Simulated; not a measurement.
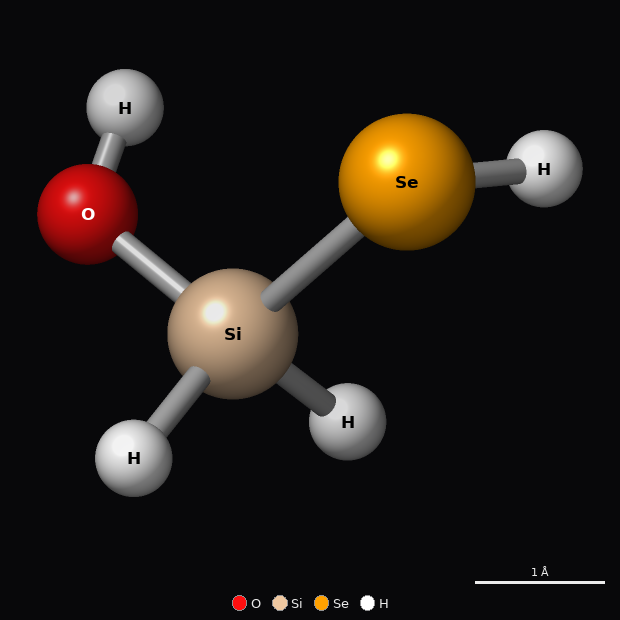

The picture shows a molecular structure as a ball-and-stick model. Every bond is drawn as one stick, whatever its order.

**Which formula does it have?**

H₄OSeSi, 7 atoms: 4 hydrogen, 1 oxygen, 1 selenium and 1 silicon.

**How many sets of symmetry-equivalent atoms are there?**

7: 1 O, 1 Si, 1 Se, 1 H, 1 H, 1 H, 1 H.

More results for the same structure follow; atom numbers are the same in all pictures, views and colours differ. Computed geometry: PBE0-D4/def2-TZVP optimisation. No frequency run is at hand to confirm it as a minimum.

### Geometry

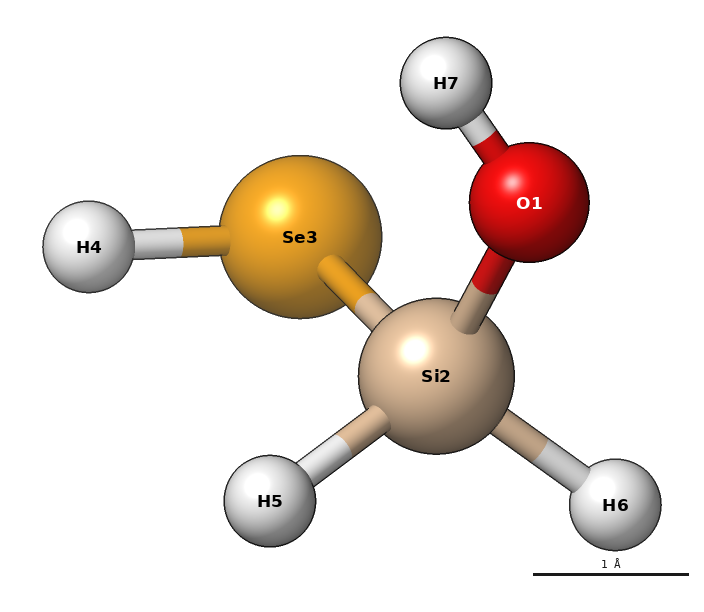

Numbered structure. No frequency run is at hand to confirm it as a minimum.

**Describe the coordination of atom 3.**

Se3 has 2 neighbours (Si2 at 2.28, H4 at 1.47 Å); the arrangement is bent.

**Describe the coordination of atom 2.**

Si2 has 4 neighbours (O1 at 1.64, Se3 at 2.28, H5 at 1.48, H6 at 1.48 Å); the arrangement is tetrahedral.

**Describe the coordination of atom 1.**

O1 has 2 neighbours (Si2 at 1.64, H7 at 0.96 Å); the arrangement is bent.

### Electronic properties

No frequency run is at hand to confirm it as a minimum. Properties computed with RKS PBE0-D4/def2-TZVPP.

What does the calculation give?

- HOMO energy (Kohn–Sham orbital): −7.27 eV
- LUMO energy (Kohn–Sham orbital): −0.13 eV
- HOMO–LUMO gap: 7.14 eV
- dispersion correction: −11.2 kJ/mol

### Charges

The questions are on Mulliken charges. No frequency run is at hand to confirm it as a minimum. Level of theory: RKS PBE0-D4/def2-TZVP.

Give the Mulliken charges atom by atom.

```csv
atom,value (e)
O1,−0.51
Si2,0.38
Se3,−0.28
H4,0.14
H5,−0.03
H6,−0.02
H7,0.33
```

### Dipole moment

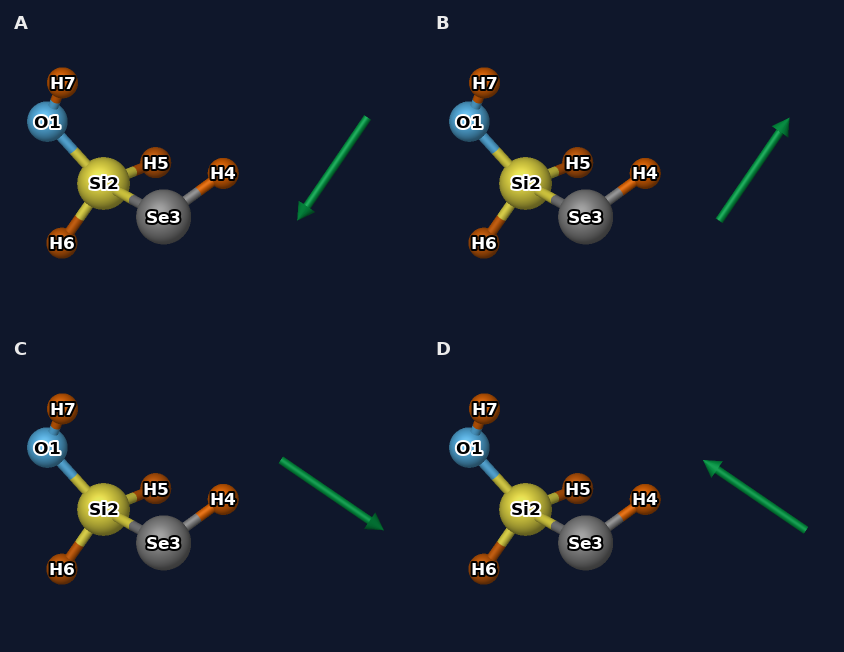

The same molecule four times, each with an arrow. No frequency run is at hand to confirm it as a minimum. Method: RKS PBE0-D4/def2-TZVP.

**Which arrow points along the dipole moment, from the negative to the positive end?**

B. The dipole moment is 1.55 D; it points from the side of H6 to the side of H4 (the outermost atoms at the two ends).

Mulliken values depend strongly on the basis set and can even reverse the polarity of a bond.

Wall time of the runs with 7 atoms in the input: PBE0-D4/def2-TZVPP, 2.1 s; PBE0-D4/def2-TZVP, 18 s. They ran on 2 threads of Arm Neoverse V2. Launch command: `dft run in.yaml --threads 2 --pin off --events-out ev --progress --plain --max-ram 4352MiB`. This isn't a like-for-like benchmark. The hosts were shared with other jobs. The program was a development build.
